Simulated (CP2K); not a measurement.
# A workflow on C3H4O (SMILES CC1=CO1), part 2 of 2

CP2K 2026.2. Earlier steps stand in the parts before.

## (3) A geometry optimisation at PM6 (run 2)

The input, gas.inp:

```
&FORCE_EVAL
 METHOD QUICKSTEP
 &DFT
  &QS
   METHOD PM6
   EPS_DEFAULT 1.0E-10
   &SE
    &COULOMB
     CUTOFF [angstrom] 50
     RC_RANGE [angstrom] 0
    &END
    &EXCHANGE
     CUTOFF [angstrom] 50
     RC_RANGE [angstrom] 0
    &END
   &END
  &END
  &POISSON
   PERIODIC NONE
   POISSON_SOLVER ANALYTIC
  &END
  &SCF
   SCF_GUESS ATOMIC
   EPS_SCF 1.0E-07
   MAX_SCF 150
   ADDED_MOS 2
   &DIAGONALIZATION
    ALGORITHM STANDARD
   &END
   &MIXING
    METHOD DIRECT_P_MIXING
    ALPHA 0.4
   &END
  &END
  &PRINT
   &MOMENTS
    PERIODIC F
    REFERENCE COM
    MAX_MOMENT 1
   &END
   &MULLIKEN OFF
   &END
   &HIRSHFELD OFF
   &END
  &END
 &END
 &SUBSYS
  &CELL
   ABC 18.6 20.2 18.2
   PERIODIC NONE
  &END
  &COORD
   C     -0.408080     0.931950    -0.472760
   C      0.161830    -0.241270     0.162580
   C      0.312890    -1.459950     0.507100
   O      1.300530    -0.438020     1.013390
   H     -0.678512     1.668219     0.280254
   H      0.316762     1.357148    -1.166960
   H     -1.290358     0.643864    -1.044831
   H      0.262550    -2.497400     0.675840
  &END
  &TOPOLOGY
   &CENTER_COORDINATES
   &END
  &END
 &END
&END
&MOTION
 &GEO_OPT
  OPTIMIZER BFGS
  MAX_ITER 100
  MAX_FORCE 4.5E-04
  RMS_FORCE 3.0E-04
 &END
 &PRINT
  &TRAJECTORY
   &EACH
    GEO_OPT 1
   &END
  &END
  &FORCES ON
   &EACH
    GEO_OPT 1
   &END
  &END
  &RESTART OFF
  &END
  &RESTART_HISTORY OFF
  &END
 &END
&END
&GLOBAL
 PROJECT_NAME gas
 RUN_TYPE GEO_OPT
 PRINT_LEVEL LOW
&END
```

Launch:

```sh
$ OMP_NUM_THREADS=1 cp2k.psmp gas.inp > gas.out
```

The program printed:

```text
CP2K| version string:                                       CP2K version 2026.2
 CP2K| Input file name                                                   gas.inp

 GLOBAL| Basis set file name                                           BASIS_SET
 GLOBAL| Potential file name                                           POTENTIAL
 GLOBAL| Coordinate file name                                      __STD_INPUT__
 GLOBAL| Method name                                                        CP2K
 GLOBAL| Project name                                                        gas
 GLOBAL| Run type                                                        GEO_OPT
 GLOBAL| FFT library                                                       FFTW3
 GLOBAL| Diagonalization library                                       ScaLAPACK
 GLOBAL| Global print level                                                  LOW
 GLOBAL| Total number of message passing processes                             1
 GLOBAL| Number of threads for this process                                    1
 GLOBAL| CPU model name                                                  UNKNOWN

 GENERATE|  Preliminary Number of Bonds generated:                             0
 GENERATE|  Achieved consistency in connectivity generation.

                                   2008 - 2015

 SEMIEMPIRICAL|                             Coulomb Integral cutoff/taper values
 SEMIEMPIRICAL| Cutoff [a.u.]                                             94.486
 SEMIEMPIRICAL| Taper  [a.u.]                                             94.486
 SEMIEMPIRICAL| Range  [a.u.]                                              0.000

 SEMIEMPIRICAL|                            Exchange Integral cutoff/taper values
 SEMIEMPIRICAL| Cutoff [a.u.]                                             94.486
 SEMIEMPIRICAL| Taper  [a.u.]                                             94.486
 SEMIEMPIRICAL| Range  [a.u.]                                              0.000

 TOTAL NUMBERS AND MAXIMUM NUMBERS

  Total number of            - Atomic kinds:                                   3
                             - Atoms:                                          8
                             - Shell sets:                                    12
                             - Shells:                                        12
                             - Primitive Cartesian functions:                 72
                             - Cartesian basis functions:                     20
                             - Spherical basis functions:                     20

  Maximum angular momentum of the orbital basis functions:                     1

 SCF PARAMETERS         Density guess:                                    ATOMIC
                        --------------------------------------------------------
                        max_scf:                                             150
                        max_scf_history:                                       0
                        max_diis:                                              4
                        --------------------------------------------------------
                        eps_scf:                                        1.00E-07
                        eps_scf_history:                                0.00E+00
                        eps_diis:                                       1.00E-01
                        eps_eigval:                                     1.00E-05
                        --------------------------------------------------------
                        level_shift [a.u.]:                             0.000000
                        added MOs                                         2    0
                        --------------------------------------------------------
                        Mixing method:                           DIRECT_P_MIXING
                        --------------------------------------------------------
                        No outer SCF

 BFGS| Use rational function optimization for step estimation:                NO
 BFGS| Use model Hessian for initial guess:                                  YES
 BFGS| Restart Hessian:                                                       NO
 BFGS| Trust radius:                                                       0.472

 *******************************************************************************
 ***                     STARTING GEOMETRY OPTIMIZATION                      ***
 ***                                   BFGS                                  ***
 *******************************************************************************

 Extrapolation method: initial_guess

 Number of electrons:                                                         22
 Number of occupied orbitals:                                                 11
 Number of molecular orbitals:                                                13

 Number of orbital functions:                                                 20
 Number of independent orbital functions:                                     20

 SCF WAVEFUNCTION OPTIMIZATION

[... 35 lines left out ...]
  Heat of formation [kcal/mol]:                                41.99557657220671
[... 4 lines left out ...]
 SE_DIPOLE| Derivative [a.u.]       0.00000000       0.00000000       0.00000000
[... 53 lines left out ...]
  Total energy [eV]:                                         -709.81291220498588
[... 6 lines left out ...]
 SE_DIPOLE| Moment [Debye]          2.49848312      -0.56628120       1.90122015
[... 18 lines left out ...]
 OPT| Maximum step size is converged                                          NO
[... 7 lines left out ...]
 OPT| Maximum gradient is converged                                           NO
[... 41 lines left out ...]
  *** SCF run converged in    16 steps ***
[... 12 lines left out ...]
 SE_DIPOLE| Moment [a.u.]           0.98844962      -0.24027062       0.76000009
[... 18 lines left out ...]
 OPT| Convergence limit for maximum step size                       0.0030000000
[... 7 lines left out ...]
 OPT| Convergence limit for maximum gradient                        0.0004500000
[... 23 lines left out ...]
  Step     Update method      Time    Convergence         Total energy    Change
[... 32 lines left out ...]
 SE_DIPOLE| Dipole type                                             non-periodic
[... 9 lines left out ...]
 OPT| Total energy [hartree]                                      -26.0853583144
[... 14 lines left out ...]
 OPT| RMS step size is converged                                              NO
[... 7 lines left out ...]
 OPT| RMS gradient is converged                                               NO
[... 47 lines left out ...]
  Heat of formation [kcal/mol]:                                40.40693763003270
[... 4 lines left out ...]
 SE_DIPOLE| Derivative [a.u.]       0.00000000       0.00000000       0.00000000
[... 20 lines left out ...]
 OPT| Convergence limit for RMS step size                           0.0015000000
[... 7 lines left out ...]
 OPT| Convergence limit for RMS gradient                            0.0003000000
[... 45 lines left out ...]
  Total energy [eV]:                                         -709.81967816411805
[... 6 lines left out ...]
 SE_DIPOLE| Moment [Debye]          2.50928633      -0.59257138       1.91662602
[... 18 lines left out ...]
 OPT| Maximum step size is converged                                          NO
[... 7 lines left out ...]
 OPT| Maximum gradient is converged                                           NO
[... 41 lines left out ...]
  *** SCF run converged in    16 steps ***
[... 12 lines left out ...]
 SE_DIPOLE| Moment [a.u.]           0.98589952      -0.22651811       0.75225169
[... 18 lines left out ...]
 OPT| Convergence limit for maximum step size                       0.0030000000
[... 7 lines left out ...]
 OPT| Convergence limit for maximum gradient                        0.0004500000
[... 23 lines left out ...]
  Step     Update method      Time    Convergence         Total energy    Change
[... 30 lines left out ...]
 SE_DIPOLE| Dipole type                                             non-periodic
[... 9 lines left out ...]
 OPT| Total energy [hartree]                                      -26.0854077921
[... 14 lines left out ...]
 OPT| RMS step size is converged                                              NO
[... 7 lines left out ...]
 OPT| RMS gradient is converged                                              YES
[... 45 lines left out ...]
  Heat of formation [kcal/mol]:                                40.38678598181917
[... 4 lines left out ...]
 SE_DIPOLE| Derivative [a.u.]       0.00000000       0.00000000       0.00000000
[... 1 line left out ...]
 ENERGY| Total FORCE_EVAL ( QS ) energy [hartree]            -26.085408909830072

 OPT| **************************************************************************
 OPT| Step number                                                              8
 OPT| Optimization method                                                   BFGS
 OPT| Total energy [hartree]                                      -26.0854089098
 OPT| Effective energy change [hartree]                            -0.0000011178
 OPT| Predicted energy change [hartree]                            -0.0000007706
 OPT| Scaling factor                                                0.0000000000
 OPT| Step size                                                     0.0013006104
 OPT| Trust radius                                                  0.4724315332
 OPT| Decrease in energy                                                     YES
 OPT| Used time [s]                                                        0.021
 OPT|
 OPT| Maximum step size                                             0.0013006104
 OPT| Convergence limit for maximum step size                       0.0030000000
 OPT| Maximum step size is converged                                         YES
 OPT|
 OPT| RMS step size                                                 0.0006182512
 OPT| Convergence limit for RMS step size                           0.0015000000
 OPT| RMS step size is converged                                             YES
 OPT|
 OPT| Maximum gradient                                              0.0002979398
 OPT| Convergence limit for maximum gradient                        0.0004500000
 OPT| Maximum gradient is converged                                          YES
 OPT|
 OPT| RMS gradient                                                  0.0001213539
 OPT| Convergence limit for RMS gradient                            0.0003000000
 OPT| RMS gradient is converged                                              YES
 OPT| **************************************************************************
 OPT| Estimated peak process memory after this step [MiB]                    139

 *******************************************************************************
 ***                    GEOMETRY OPTIMIZATION COMPLETED                      ***
 *******************************************************************************

 write_final_structure: Optimization converged, writing XYZ file gladly:
  gas-FINAL-1_8.xyz

 write_final_structure: Optimization converged, writing CIF file gladly:
  gas-FINAL-1_8.cif

 write_final_structure: Done!

                    Reevaluating energy at the minimum

 Extrapolation method: ASPC

 Number of electrons:                                                         22
 Number of occupied orbitals:                                                 11
 Number of molecular orbitals:                                                13

 Number of orbital functions:                                                 20
 Number of independent orbital functions:                                     20

 SCF WAVEFUNCTION OPTIMIZATION

  Step     Update method      Time    Convergence         Total energy    Change
  ------------------------------------------------------------------------------
     1 P_Mix/Diag. 0.40E+00    0.0     0.00029245       -26.0854081127 -2.61E+01
     2 P_Mix/Diag. 0.40E+00    0.0     0.00021957       -26.0854083518 -2.39E-07
     3 DIIS/Diag.  0.22E-04    0.0     0.00026411       -26.0854085285 -1.77E-07
     4 DIIS/Diag.  0.14E-04    0.0     0.00002896       -26.0854089063 -3.78E-07
     5 DIIS/Diag.  0.20E-04    0.0     0.00001894       -26.0854089021  4.24E-09
     6 DIIS/Diag.  0.16E-04    0.0     0.00007760       -26.0854089050 -2.86E-09
     7 DIIS/Diag.  0.65E-06    0.0     0.00000365       -26.0854089098 -4.84E-09
     8 DIIS/Diag.  0.31E-06    0.0     0.00000226       -26.0854089098 -1.19E-11
     9 DIIS/Diag.  0.14E-06    0.0     0.00000073       -26.0854089098 -3.19E-12
    10 DIIS/Diag.  0.86E-07    0.0     0.00000017       -26.0854089098 -5.26E-13
    11 DIIS/Diag.  0.67E-07    0.0     0.00000020       -26.0854089098 -8.53E-14
    12 DIIS/Diag.  0.46E-07    0.0     0.00000027       -26.0854089098 -7.11E-14
    13 DIIS/Diag.  0.56E-07    0.0     0.00000015       -26.0854089098  1.42E-14
    14 DIIS/Diag.  0.42E-07    0.0     0.00000006       -26.0854089098 -4.26E-14

  *** SCF run converged in    14 steps ***

  Core-core repulsion energy [eV]:                           1329.87074033490057
  Core Hamiltonian energy [eV]:                             -1162.10290876938143
  Two-electron integral energy [eV]:                        -1755.17581293228272
  Electronic energy [eV]:                                   -2039.69081523552290

  Total energy [eV]:                                         -709.82007490062233

  Atomic reference energy [eV]:                               711.57141155906982
  Heat of formation [kcal/mol]:                                40.38678598172554

 SE_DIPOLE| Dipole type                                             non-periodic
 SE_DIPOLE| Moment [a.u.]           0.98665671      -0.22217142       0.75195833
 SE_DIPOLE| Moment [Debye]          2.50783096      -0.56470336       1.91128724
 SE_DIPOLE| Derivative [a.u.]       0.00000000       0.00000000       0.00000000

 ENERGY| Total FORCE_EVAL ( QS ) energy [hartree]            -26.085408909830164

 MEMORY| Estimated peak process memory [MiB]                                 139

 -------------------------------------------------------------------------------
 -                                                                             -
 -                                T I M I N G                                  -
 -                                                                             -
 -------------------------------------------------------------------------------
 SUBROUTINE                       CALLS  ASD         SELF TIME        TOTAL TIME
                                MAXIMUM       AVERAGE  MAXIMUM  AVERAGE  MAXIMUM
 CP2K                                 1  1.0    0.002    0.002    0.334    0.334
 cp_geo_opt                           1  2.0    0.000    0.000    0.326    0.326
 geoopt_bfgs                          1  3.0    0.002    0.002    0.326    0.326
 cp_eval_at                          10  4.0    0.001    0.001    0.317    0.317
 qs_energies                         10  5.9    0.000    0.000    0.300    0.300
 qs_forces                            9  5.0    0.001    0.001    0.295    0.295
 scf_env_do_scf                      10  6.9    0.000    0.000    0.278    0.278
 scf_env_do_scf_inner_loop          165  7.9    0.009    0.009    0.277    0.277
 qs_scf_new_mos                     165  8.9    0.001    0.001    0.196    0.196
 calculate_dm_sparse                174  9.9    0.001    0.001    0.132    0.132
 cp_dbcsr_plus_fm_fm_t              174 10.9    0.002    0.002    0.130    0.130
 dbcsr_multiply_generic             174 11.9    0.006    0.006    0.098    0.098
 rebuild_ks_matrix                  174  9.8    0.000    0.000    0.059    0.059
 build_se_fock_matrix               174 10.8    0.002    0.002    0.058    0.058
 qs_ks_update_qs_env                165  8.9    0.001    0.001    0.056    0.056
 -------------------------------------------------------------------------------

 -------------------------------------------------------------------------------
```

It took 0.58 s on 1 thread of Arm Neoverse V1, shared host.

Step by step:

```csv
step,energy from the first frame kept (eV),largest force (eV/Å)
1,0.0000,0.4279
2,-0.0050,0.1102
3,-0.0058,0.0845
4,-0.0063,0.0900
5,-0.0068,0.0678
6,-0.0070,0.0413
7,-0.0071,0.0213
8,-0.0072,0.0189
9,-0.0072,0.0189
```

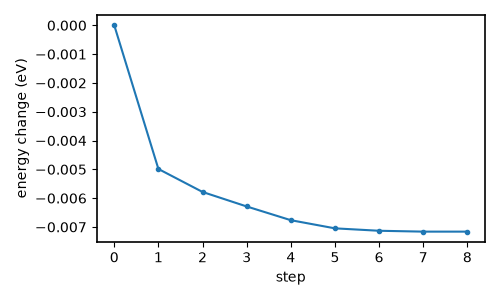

Energy along the run.

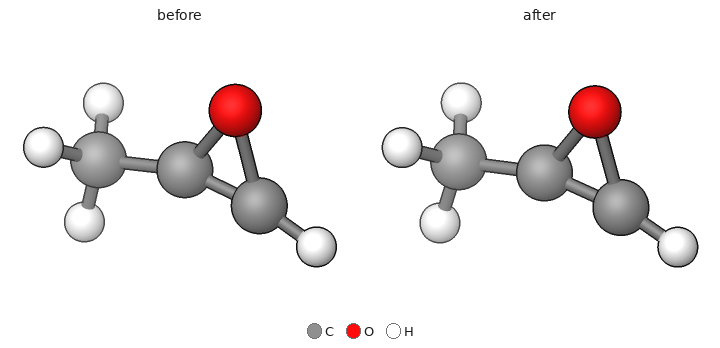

Before and after, at one scale.

After the run. Bond lengths: C1–C2 1.442 Å, C2–C3 1.303 Å, C2–O4 1.461 Å, C3–O4 1.514 Å, C1–H5 1.107 Å, C1–H6 1.107 Å, C1–H7 1.103 Å, C3–H8 1.039 Å. Some angles: C1–C2–C3 162.1°, C1–C2–O4 131.7°, C3–C2–O4 66.2°, C2–C3–O4 61.9°, C2–O4–C3 51.9°, C2–C1–H5 111.1°, C2–C1–H6 111.1°, C2–C1–H7 112.4°, C2–C3–H8 167.7°, O4–C3–H8 130.4°.

## (4) Results

This closing draws on all 2 parts.

| quantity | value |
| --- | --- |
| run 1, PM6: total energy at the end | -26.08541 Eh |
| run 1, PM6: dipole moment | 3.20 D |
| run 1, PM6: heat of formation | 40.4 kcal/mol |
| run 2, PM6: total energy at the end | -26.08541 Eh |

The optimisation (run 1, PM6) took 8 steps. The optimisation (run 2, PM6) took 8 steps.
